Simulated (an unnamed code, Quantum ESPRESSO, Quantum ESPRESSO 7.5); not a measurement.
# Charging Os(0001), 4 layers, one monolayer of H on top sites

Wanted: the capacitance of Os(0001), 4 layers, one monolayer of H on top sites by the effective screening medium.

Calculated with Quantum ESPRESSO 7.5; plane-wave DFT, PBE, GBRV ultrasoft pseudopotentials (geometry by the unnamed code with PAW datasets; geometry under PBE).

### Step 1. The starting structure

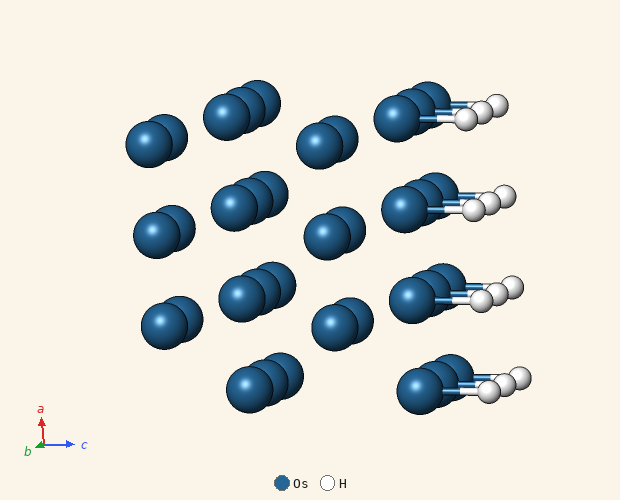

The cell as given, from the side, with the c axis across the page (osmium blue, hydrogen white). 3×2×1 cells are drawn. Some periodic images of atoms are drawn too.

The cell holds 5 atoms: 4 Os and 1 H. Cell: a = 2.740 Å, b = 2.740 Å, c = 24.490 Å, α = 90.0°, β = 90.0°, γ = 60.0°. It derives from Os. Vacuum lies along c.

### Step 2. Relaxation with the unnamed code

The geometry comes first, from a plane-wave PAW code, so that the later runs on this slab share one structure.

Contents of input.yaml:

```yaml
crystal:
  lattice:
    - [2.74, 0.0, 0.0]
    - [1.37, 2.3729096064, 0.0]
    - [0.0, 0.0, 24.48969]
  atoms:
    - { symbol: Os, position: [0.6666666667, 0.6666666667, 0.3185013775] }
    - { symbol: Os, position: [0.0, 0.0, 0.4068336512] }
    - { symbol: Os, position: [0.6666666667, 0.6666666667, 0.4951659249] }
    - { symbol: Os, position: [0.0, 0.0, 0.5834981986] }
    - { symbol: H, position: [0.0, 0.0, 0.654956841] }
kpoints:
  mp_grid: { grid: [12, 12, 1] }
hamiltonian:
  xc: pbe
scf:
  occupations: { method: fermi_dirac, width: 0.1 }
  convergence: { dr2_threshold: 1.0e-08 }
efield:
  axis: 3
  dipole_correction: true
  ramp_position: 0.97
  ramp_width: 0.04
relax:
  f_tol: 0.01
  constraints: [{ sites: [0, 1] }]
output:
  write_potential: true
  write_density: true
  volumetric_format: npy
```

Command:

```console
> dft run input.yaml --threads 4 --pin off --max-ram 8192MiB --backend cpu --events-out ev --progress --plain --runs-dir out
```

Numbers of over 12 decimals in the logs are rounded to 6 here.

What it wrote:

```text
Engine: dft, aarch64-unknown-linux-gnu
Pseudopotentials: kind: paw
Pseudopotential: Os, paw, valence charge 16, recommended cutoff 420 eV (normal), Os.paw
Pseudopotential: H, paw, valence charge 1, recommended cutoff 420 eV (normal), H.paw
Functional definition: PBE
  parameter kappa = 0.804
  parameter beta = 0.066725
  exchange = pbe_x(kappa = kappa, mu = beta*pi^2/3)
  correlation = pbe_c(beta = beta)
Crystal: 5 atoms, lattice volume = 159.226 Å³
Basis set: ecut = 420 eV, 3123 PW (Γ), exchange–correlation on 40×40×360 points (8 copies of the dense FFT grid, shifted against one another)
Bands: 39, of which v1, the nominal top of the filled ones, is band 33 counted from 1 (32 counted from 0)
Symmetry: 6 space group operations
Space group: P3m1 (ITA 156), of the structure as read, at distance tolerance 5.4e-5 Å
k-points: 19 of 144 (time reversal used)
Non-local potential: Os, projectors of the file, l = 0: 3, l = 1: 2, l = 2: 2, l = 3: 1
Non-local potential: H, projectors of the file, l = 0: 2, l = 1: 1
PAW form: soft (Blöchl's): semilocal exchange-correlation on the pseudo side does not see the compensation charge
PAW one-centre angular grid: Os, 590 points (default); XC on 64 Gauss nodes
PAW one-centre angular grid: H, 110 points (default); XC on 64 Gauss nodes
Initial density: superposition of atomic densities (neutral atoms: chi_scale 0, normalization atom), corrected by the library's trained network
Initial wavefunctions: pseudopotential atomic-orbital guess
Functional: x = pbe(κ = 0.804, μ = 0.219515), c = pbe(β = 0.066725)
SCF iter   1: F=—  HF=-45551.912310 eV  |F-HF|=—  |Δ(HF+E_count)|=         —  Δρ=7.82e-3  dr2=2.55e-1  ethr=1.77e-3  p=-0.004 e·Å  D=-4.34e-3 V/Å  ΔV_dip=0.11 eV  dr2_dipole=2.97e-3  V_vac-E_F(+/−)=5.47/5.37 eV  ⟨swp⟩=8.4  Hψ=3538  notcnv=0
efield: sawtooth ramp at fractional position 0.9700 (set: `efield.ramp_position`, or a place that a band, a saddle search or an elastic batch's reference lends), width 0.0400; the density the first Hamiltonian is built on has a dipole p = -0.004 e·Å; the dipole correction subtracts the counter field D = -4.34e-3 V/Å, which shifts the + side's vacuum level by +0.11 eV against the − side's; the planar-averaged density in the ramp window peaks in size at 9.6e-5 e/Å³
preconditioner: auto → LDOS  [metal: Δε(μ)=0.072 eV  Ē_g=5.576 eV  σ=0.100 eV  W_gap=0.18  n_scr=18 (ndim 8)  ℏωp=16.9 eV  f_vac=0.555  D(μ)=2.81/eV (n_scr^D=12)  β→1.0]
SCF iter   2: F=—  HF=-45551.913518 eV  |F-HF|=—  |Δ(HF+E_count)|=   1.21e-3  Δρ=2.74e-3  dr2=6.82e-2  ethr=3.92e-4  p=-0.024 e·Å  D=-2.69e-2 V/Å  ΔV_dip=0.66 eV  dr2_dipole=2.86e-4  V_vac-E_F(+/−)=5.98/5.33 eV  ⟨swp⟩=2.4  Hψ=1244  notcnv=0
SCF iter   3: F=—  HF=-45551.909328 eV  |F-HF|=—  |Δ(HF+E_count)|=   4.19e-3  Δρ=1.11e-3  dr2=8.10e-3  ethr=1.05e-4  p=-0.023 e·Å  D=-2.56e-2 V/Å  ΔV_dip=0.63 eV  dr2_dipole=1.68e-5  V_vac-E_F(+/−)=6.03/5.40 eV  ⟨swp⟩=2.1  Hψ=1048  notcnv=0
SCF iter   4: F=—  HF=-45551.908366 eV  |F-HF|=—  |Δ(HF+E_count)|=   9.62e-4  Δρ=2.47e-4  dr2=2.14e-4  ethr=1.25e-5  p=-0.022 e·Å  D=-2.49e-2 V/Å  ΔV_dip=0.61 eV  dr2_dipole=2.23e-6  V_vac-E_F(+/−)=5.99/5.38 eV  ⟨swp⟩=2.6  Hψ=1160  notcnv=0
SCF iter   5: F=—  HF=-45551.908351 eV  |F-HF|=—  |Δ(HF+E_count)|=   1.50e-5  Δρ=7.42e-5  dr2=1.19e-5  ethr=3.29e-7  p=-0.023 e·Å  D=-2.56e-2 V/Å  ΔV_dip=0.63 eV  dr2_dipole=3.01e-6  V_vac-E_F(+/−)=6.01/5.38 eV  ⟨swp⟩=3.0  Hψ=1388  notcnv=0
SCF iter   6: F=—  HF=-45551.908352 eV  |F-HF|=—  |Δ(HF+E_count)|=   6.55e-7  Δρ=2.21e-5  dr2=7.32e-7  ethr=1.83e-8  p=-0.023 e·Å  D=-2.56e-2 V/Å  ΔV_dip=0.63 eV  dr2_dipole=2.66e-8  V_vac-E_F(+/−)=6.01/5.38 eV  ⟨swp⟩=2.6  Hψ=1292  notcnv=0
SCF iter   7: F=—  HF=-45551.908349 eV  |F-HF|=—  |Δ(HF+E_count)|=   2.83e-6  Δρ=7.32e-6  dr2=1.80e-7  ethr=1.13e-9  p=-0.023 e·Å  D=-2.56e-2 V/Å  ΔV_dip=0.63 eV  dr2_dipole=5.16e-9  V_vac-E_F(+/−)=6.01/5.38 eV  ⟨swp⟩=2.7  Hψ=1336  notcnv=0
SCF iter   8: F=—  HF=-45551.908349 eV  |F-HF|=—  |Δ(HF+E_count)|=   1.24e-7  Δρ=2.65e-6  dr2=1.45e-8  ethr=2.77e-10  p=-0.023 e·Å  D=-2.56e-2 V/Å  ΔV_dip=0.63 eV  dr2_dipole=2.70e-9  V_vac-E_F(+/−)=6.01/5.38 eV  ⟨swp⟩=2.4  Hψ=1146  notcnv=0
SCF iter   9: F=-45551.908349 eV  HF=-45551.908349 eV  |F-HF|=8.87e-9  |Δ(HF+E_count)|=   3.47e-8  Δρ=1.05e-6  dr2=2.48e-9  ethr=1.54e-11  p=-0.023 e·Å  D=-2.56e-2 V/Å  ΔV_dip=0.63 eV  dr2_dipole=1.55e-10  V_vac-E_F(+/−)=6.01/5.38 eV  ⟨swp⟩=10.5  Hψ=5325  notcnv=0
SCF 1 converged in 9 iterations: F = -45551.908349 eV  dr2 = 2.48e-9
  greatest PAW one-centre occupation: 1.000 electrons in one spin orbital (limit 2), on the Os atom at site 2 (counted from 0), in its partial waves of l = 0
relax step   1: F+E_penalty+E_count = -45551.90834948 eV  Δ(F+E_penalty+E_count) = +0.000e0 eV  max|allowed force component| = 1.426e0 eV/Å  Δτ_max = 0.0000 Å  (9 SCF iters, accepted)
Initial density: handed on by an earlier stage of this run
Initial wavefunctions: those handed on with the density
iter 1 solved again at ethr=8.98e-4 eV; its pass at ethr=3.10e-3 eV (dr2=5.83e-1 eV) is discarded
SCF iter   1: F=—  HF=-45551.980571 eV  |F-HF|=—  |Δ(HF+E_count)|=         —  Δρ=8.85e-3  dr2=5.96e-1  ethr=8.98e-4  p=-0.023 e·Å  D=-2.56e-2 V/Å  ΔV_dip=0.63 eV  dr2_dipole=2.00e-1  V_vac-E_F(+/−)=6.05/5.42 eV  ⟨swp⟩=1.9  Hψ=2659  notcnv=0
efield: sawtooth ramp at fractional position 0.9700 (set: `efield.ramp_position`, or a place that a band, a saddle search or an elastic batch's reference lends), width 0.0400; the density the first Hamiltonian is built on has a dipole p = -0.023 e·Å; the dipole correction subtracts the counter field D = -2.56e-2 V/Å, which shifts the + side's vacuum level by +0.63 eV against the − side's; the planar-averaged density in the ramp window peaks in size at 2.2e-6 e/Å³
preconditioner: auto → LDOS  [metal: Δε(μ)=0.056 eV  Ē_g=5.642 eV  σ=0.100 eV  W_gap=0.14  n_scr=18 (ndim 8)  ℏωp=16.9 eV  f_vac=0.562  D(μ)=2.94/eV (n_scr^D=14)  β→1.0]
SCF iter   2: F=—  HF=-45551.965253 eV  |F-HF|=—  |Δ(HF+E_count)|=   1.53e-2  Δρ=4.26e-3  dr2=1.11e-1  ethr=8.98e-4  p=-0.021 e·Å  D=-2.39e-2 V/Å  ΔV_dip=0.58 eV  dr2_dipole=1.70e-2  V_vac-E_F(+/−)=5.94/5.36 eV  ⟨swp⟩=2.2  Hψ=1124  notcnv=0
SCF iter   3: F=—  HF=-45551.956470 eV  |F-HF|=—  |Δ(HF+E_count)|=   8.78e-3  Δρ=1.56e-3  dr2=1.93e-2  ethr=1.71e-4  p=-0.020 e·Å  D=-2.28e-2 V/Å  ΔV_dip=0.56 eV  dr2_dipole=7.87e-4  V_vac-E_F(+/−)=5.93/5.37 eV  ⟨swp⟩=2.1  Hψ=1231  notcnv=0
[...]
SCF iter   1: F=—  HF=-45551.999918 eV  |F-HF|=—  |Δ(HF+E_count)|=         —  Δρ=3.14e-3  dr2=9.86e-2  ethr=7.67e-4  p=-0.022 e·Å  D=-2.55e-2 V/Å  ΔV_dip=0.62 eV  dr2_dipole=3.18e-2  V_vac-E_F(+/−)=5.99/5.37 eV  ⟨swp⟩=2.3  Hψ=1451  notcnv=0
efield: sawtooth ramp at fractional position 0.9700 (set: `efield.ramp_position`, or a place that a band, a saddle search or an elastic batch's reference lends), width 0.0400; the density the first Hamiltonian is built on has a dipole p = -0.022 e·Å; the dipole correction subtracts the counter field D = -2.55e-2 V/Å, which shifts the + side's vacuum level by +0.62 eV against the − side's; the planar-averaged density in the ramp window peaks in size at 3.8e-6 e/Å³
preconditioner: auto → LDOS  [metal: Δε(μ)=0.098 eV  Ē_g=5.626 eV  σ=0.100 eV  W_gap=0.24  n_scr=18 (ndim 8)  ℏωp=16.9 eV  f_vac=0.561  D(μ)=2.78/eV (n_scr^D=12)  β→1.0]
SCF iter   2: F=—  HF=-45551.998107 eV  |F-HF|=—  |Δ(HF+E_count)|=   1.81e-3  Δρ=1.59e-3  dr2=1.79e-2  ethr=1.52e-4  p=-0.023 e·Å  D=-2.57e-2 V/Å  ΔV_dip=0.63 eV  dr2_dipole=2.77e-3  V_vac-E_F(+/−)=6.02/5.39 eV  ⟨swp⟩=1.8  Hψ=970  notcnv=0
SCF iter   3: F=—  HF=-45551.996523 eV  |F-HF|=—  |Δ(HF+E_count)|=   1.58e-3  Δρ=4.50e-4  dr2=1.44e-3  ethr=2.75e-5  p=-0.023 e·Å  D=-2.59e-2 V/Å  ΔV_dip=0.63 eV  dr2_dipole=3.32e-5  V_vac-E_F(+/−)=6.01/5.38 eV  ⟨swp⟩=2.0  Hψ=1068  notcnv=0
SCF iter   4: F=—  HF=-45551.996392 eV  |F-HF|=—  |Δ(HF+E_count)|=   1.31e-4  Δρ=7.85e-5  dr2=3.51e-5  ethr=2.22e-6  p=-0.022 e·Å  D=-2.51e-2 V/Å  ΔV_dip=0.62 eV  dr2_dipole=1.11e-6  V_vac-E_F(+/−)=6.00/5.38 eV  ⟨swp⟩=2.5  Hψ=1093  notcnv=0
SCF iter   5: F=—  HF=-45551.996396 eV  |F-HF|=—  |Δ(HF+E_count)|=   3.60e-6  Δρ=2.10e-5  dr2=7.76e-7  ethr=5.39e-8  p=-0.022 e·Å  D=-2.53e-2 V/Å  ΔV_dip=0.62 eV  dr2_dipole=2.56e-7  V_vac-E_F(+/−)=6.00/5.38 eV  ⟨swp⟩=2.7  Hψ=1322  notcnv=0
SCF iter   6: F=—  HF=-45551.996394 eV  |F-HF|=—  |Δ(HF+E_count)|=   1.63e-6  Δρ=6.24e-6  dr2=1.42e-7  ethr=1.19e-9  p=-0.022 e·Å  D=-2.52e-2 V/Å  ΔV_dip=0.62 eV  dr2_dipole=4.44e-8  V_vac-E_F(+/−)=6.00/5.38 eV  ⟨swp⟩=3.0  Hψ=1476  notcnv=0
SCF iter   7: F=-45551.996394 eV  HF=-45551.996394 eV  |F-HF|=2.89e-8  |Δ(HF+E_count)|=   1.44e-7  Δρ=1.77e-6  dr2=5.93e-9  ethr=1.54e-11  p=-0.022 e·Å  D=-2.52e-2 V/Å  ΔV_dip=0.62 eV  dr2_dipole=1.22e-10  V_vac-E_F(+/−)=6.00/5.38 eV  ⟨swp⟩=9.4  Hψ=5913  notcnv=0
SCF 3 converged in 7 iterations: F = -45551.996394 eV  dr2 = 5.93e-9
relax step   3: F+E_penalty+E_count = -45551.99639447 eV  Δ(F+E_penalty+E_count) = -4.245e-2 eV  max|allowed force component| = 1.064e-1 eV/Å  Δτ_max = 0.0494 Å  (7 SCF iters, accepted)
[...]
relax step   4: F+E_penalty+E_count = -45551.99716567 eV  Δ(F+E_penalty+E_count) = -7.712e-4 eV  max|allowed force component| = 2.571e-2 eV/Å  Δτ_max = 0.0143 Å  (6 SCF iters, accepted)
SCF iter   1: F=—  HF=-45551.997184 eV  |F-HF|=—  |Δ(HF+E_count)|=         —  Δρ=6.00e-5  dr2=9.67e-6  ethr=6.62e-8  p=-0.022 e·Å  D=-2.53e-2 V/Å  ΔV_dip=0.62 eV  dr2_dipole=1.10e-6  V_vac-E_F(+/−)=6.00/5.38 eV  ⟨swp⟩=3.0  Hψ=1511  notcnv=0
efield: sawtooth ramp at fractional position 0.9700 (set: `efield.ramp_position`, or a place that a band, a saddle search or an elastic batch's reference lends), width 0.0400; the density the first Hamiltonian is built on has a dipole p = -0.022 e·Å; the dipole correction subtracts the counter field D = -2.53e-2 V/Å, which shifts the + side's vacuum level by +0.62 eV against the − side's; the planar-averaged density in the ramp window peaks in size at 4.0e-6 e/Å³
preconditioner: auto → LDOS  [metal: Δε(μ)=0.097 eV  Ē_g=5.617 eV  σ=0.100 eV  W_gap=0.24  n_scr=18 (ndim 8)  ℏωp=16.9 eV  f_vac=0.560  D(μ)=2.83/eV (n_scr^D=12)  β→1.0]
SCF iter   2: F=—  HF=-45551.997180 eV  |F-HF|=—  |Δ(HF+E_count)|=   3.83e-6  Δρ=4.14e-5  dr2=1.25e-5  ethr=1.49e-8  p=-0.022 e·Å  D=-2.54e-2 V/Å  ΔV_dip=0.62 eV  dr2_dipole=3.45e-7  V_vac-E_F(+/−)=6.00/5.38 eV  ⟨swp⟩=2.9  Hψ=1480  notcnv=0
SCF iter   3: F=—  HF=-45551.997179 eV  |F-HF|=—  |Δ(HF+E_count)|=   1.46e-6  Δρ=1.44e-5  dr2=1.28e-6  ethr=1.49e-8  p=-0.022 e·Å  D=-2.54e-2 V/Å  ΔV_dip=0.62 eV  dr2_dipole=5.99e-8  V_vac-E_F(+/−)=6.00/5.38 eV  ⟨swp⟩=2.5  Hψ=1262  notcnv=0
SCF iter   4: F=—  HF=-45551.997179 eV  |F-HF|=—  |Δ(HF+E_count)|=   2.17e-7  Δρ=1.98e-6  dr2=2.20e-8  ethr=1.97e-9  p=-0.022 e·Å  D=-2.54e-2 V/Å  ΔV_dip=0.62 eV  dr2_dipole=3.45e-9  V_vac-E_F(+/−)=6.00/5.38 eV  ⟨swp⟩=2.7  Hψ=1293  notcnv=0
SCF iter   5: F=-45551.997179 eV  HF=-45551.997179 eV  |F-HF|=9.46e-11  |Δ(HF+E_count)|=   4.38e-9  Δρ=7.13e-7  dr2=2.20e-9  ethr=1.54e-11  p=-0.022 e·Å  D=-2.54e-2 V/Å  ΔV_dip=0.62 eV  dr2_dipole=2.45e-10  V_vac-E_F(+/−)=6.00/5.38 eV  ⟨swp⟩=10.7  Hψ=5526  notcnv=0
SCF 5 converged in 5 iterations: F = -45551.997179 eV  dr2 = 2.20e-9
relax step   5: F+E_penalty+E_count = -45551.99717859 eV  Δ(F+E_penalty+E_count) = -1.292e-5 eV  max|allowed force component| = 2.678e-3 eV/Å  Δτ_max = 0.0011 Å  (5 SCF iters, accepted)
NSCF: frozen V_eff on 19 k-points
the band table was solved once a step of the walk had ended and its energy, with any forces and stress, was formed, with the checks that follow a solve (3219 applications of the Hamiltonian). They found nothing against the state; the energy, forces and stress were not computed again (output.eigenvalues in the input reference)
SCF converged after 5 iterations
Free energy (F): -45551.997179 eV
Harris-Foulkes:  -45551.997179 eV  (|F-HF|=9.46e-11)
Internal energy: -45551.902295 eV  (E = F + TS)
E sigma→0 (E₀):  -45551.949737 eV
Entropy (-TS):   -0.094884 eV (-18.977 meV/atom)
Fermi energy:    5.523414 eV
Dipole field:    D = -0.025387 V/Å  (p = -0.022339 e·Å, saw-weighted, corrected)
Work function:   Φ+ = 6.0019 eV   Φ− = 5.3802 eV
Levels:          The Fermi level and band energies are counted from a zero that moves with the ramp; work functions are not
--- Per-component energies (eV) ---
  E_band       = -1549.332331
  E_kinetic    = 2255.051167
  E_local      = -103588.505962  (includes V_loc(G=0)·N_el)
  E_nonlocal   = -6.284085
  E_hartree    = 50886.492021
  E_xc         = -1072.529878
  E_vxc        = -1143.362119  (∫ρ·V_xc dr)
  E_paw        = -36047.068775  (= ΣΔE_a)
  E_vpaw       = -837.743030  (= ΣTr[D̂ρ^β])
  E_aug_tail   = -0.001487  (compensation charges beyond the density's cutoff)
  E_efield     = 0.000284  (sawtooth field / dipole correction)
  E_vefield    = -1.460881  (∫n·V_field dr)
  E_ewald      = 42020.944421
  E_smearing   = -0.094884  (= −TS)
  E_closure    = 0.000000  (closes the sum)
  Σ components = -45551.997179   (vs F -45551.997179, Δ=0.00e0)
--- Forces (eV/Å), atoms counted from 1 ---
  atom   1  Os     0.00000000    -0.00000000     0.43032857
  atom   2  Os    -0.00000000     0.00000000    -0.43135444
  atom   3  Os     0.00000000    -0.00000000    -0.00053607
  atom   4  Os     0.00000000     0.00000000     0.00267761
  atom   5  H      0.00000000    -0.00000000    -0.00111557
  max |Σ_I F_I| component: 1.03e-7 eV/Å
--- Band table (eV; the first three rows and the last of 19) ---
  k-point 0: bands = [... 29 lower, 3.4033, 3.4033, 3.9876, 4.7804, 4.7804, 5.6072, 6.0393, 6.0393, ... 2 higher]
  k-point 1: bands = [... 29 lower, 3.4504, 3.6029, 3.8548, 4.5209, 4.7002, 5.0607, 5.9611, 6.0756, ... 2 higher]
  k-point 2: bands = [... 29 lower, 3.4106, 3.8577, 4.0013, 4.1894, 4.8126, 4.8463, 5.8325, 6.2262, ... 2 higher]
  k-point 18: bands = [... 29 lower, 3.8425, 4.2153, 4.9091, 6.4533, 6.6697, 7.1791, 7.2932, 9.5548, ... 2 higher]
--- Relaxed structure (5 steps of the walk, 5 accepted, 0 SCFs on fresh bases) ---
  F+E_penalty+E_count = -45551.99717859 eV   max|allowed force component| = 2.678e-3 eV/Å
  atoms:
    - { symbol: Os, position: [0.666667, 0.666667, 0.3185013775] }
    - { symbol: Os, position: [0, 0, 0.4068336512] }
    - { symbol: Os, position: [0.666667, 0.666667, 0.494957] }
    - { symbol: Os, position: [-4.536407806551816e-19, 0, 0.582812] }
    - { symbol: H, position: [-3.491969667081207e-18, 0, 0.649678] }
```

Wall time 12 s (4 threads of Arm Neoverse V2, shared host); peak memory 0.47 GiB.

Step by step:

```
step  energy less that of the first step (eV)  largest force component (eV/Å)
   1                                   0.0000                          1.4263
   2                                  -0.0456                          1.2794
   3                                  -0.0880                          0.1064
   4                                  -0.0888                          0.0257
   5                                  -0.0888                          0.0027
```

Forces are held to the 6 operations that the run works with; a distortion that breaks them can't arise in this run.

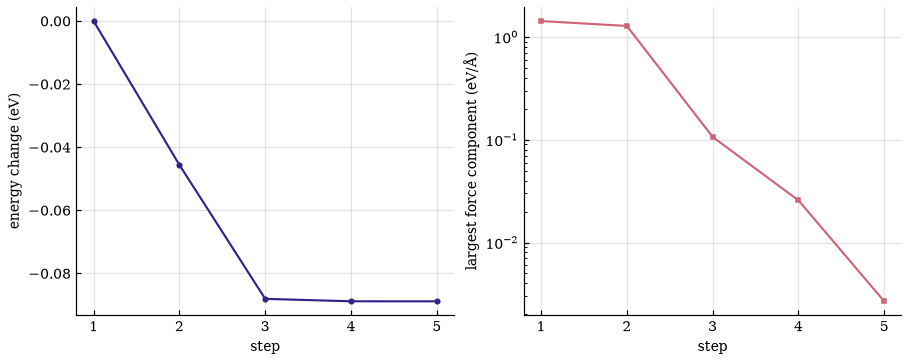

Energy and largest force along the relaxation.

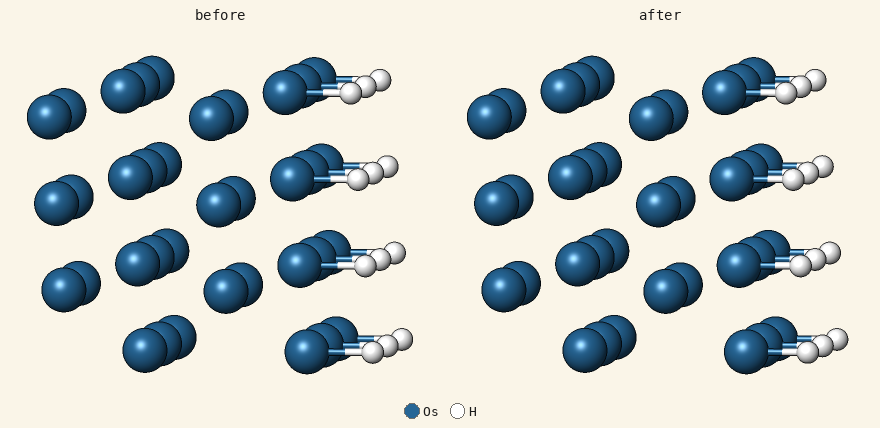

Before and after, at one scale.

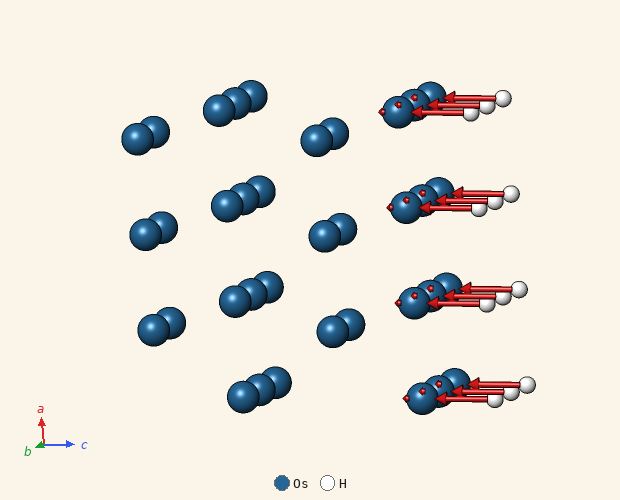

Displacements in the relaxation, exaggerated; the longest in the cell stands for 0.13 Å. 3×2×1 cells are drawn. Some periodic images of atoms are drawn too.

The atoms that moved most (Å):

```
atom     dx     dy      dz  length
  H5  0.000  0.000  -0.129   0.129
 Os4  0.000  0.000  -0.017   0.017
 Os3  0.000  0.000  -0.005   0.005
```

The relaxation lowers the energy by 18 meV an atom. Held were the atoms numbered 1 and 2; the forces quoted are those on the free ones.

Read from the output:

```
free energy                     : -45551.9972 eV
energy at zero smearing         : -45551.9497 eV
smearing term TS                : 0.09488 eV
Fermi energy                    : 5.523 eV
symmetry operations             : 6
work function of the upper face : 6.002 eV
work function of the lower face : 5.380 eV
dipole along the normal         : -0.02234 e·Å
```

(Continued in part 2 of 6.)

[Logs are printed without paths, hosts, clocks, repeated set-up lines and the standing remarks that a program may print on its own settings, such as how far it seeks lower states.]

[Hosts, paths, dates, database ids (printed as entryN), source tags and the programs' standing remarks are cut or masked in the printed files.]

[Maps of the electrostatic potential energy from the unnamed code leave out the sawtooth potential of an applied field or a dipole correction, so their vacuum need not be flat; planar profiles and work functions include it.]
